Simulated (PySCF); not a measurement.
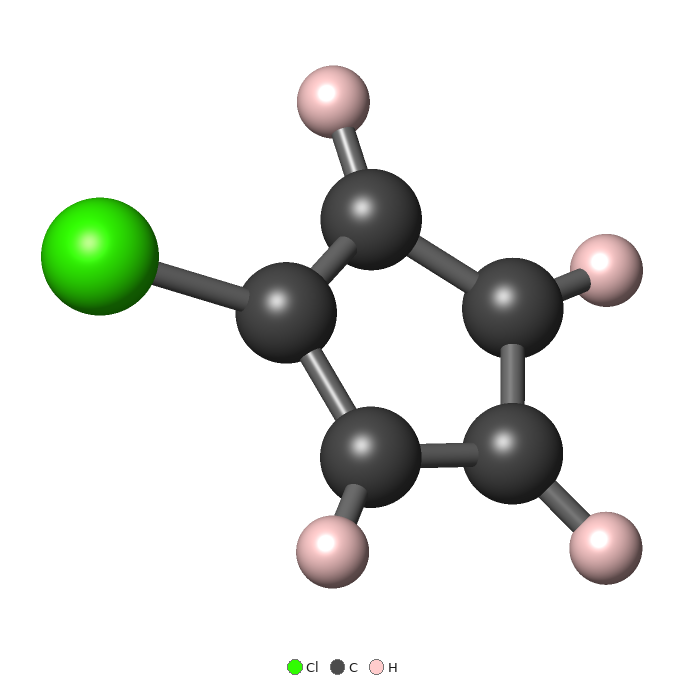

Simulated data, not a measurement (program: PySCF).

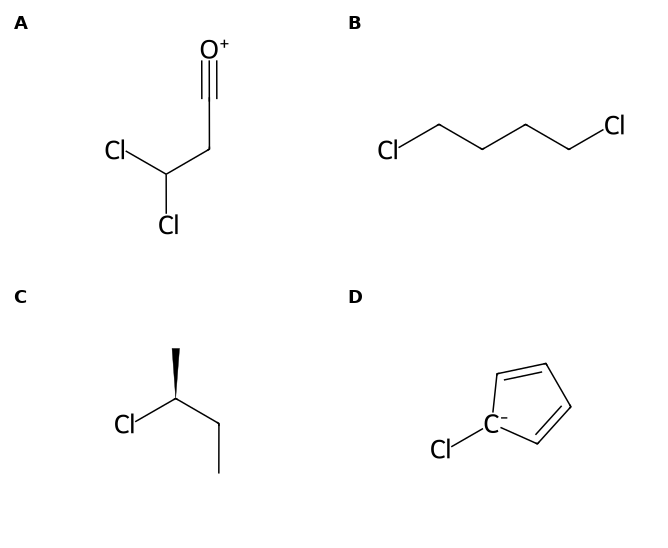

The first picture shows one of the molecules drawn in the second. Which?

Answer. D, `Cl[c-]1cccc1`.

Timing: 4 timed runs behind this (inputs of 9 to 14 atoms) took 20 to 67 s of wall time each, on one thread (processor not recorded).
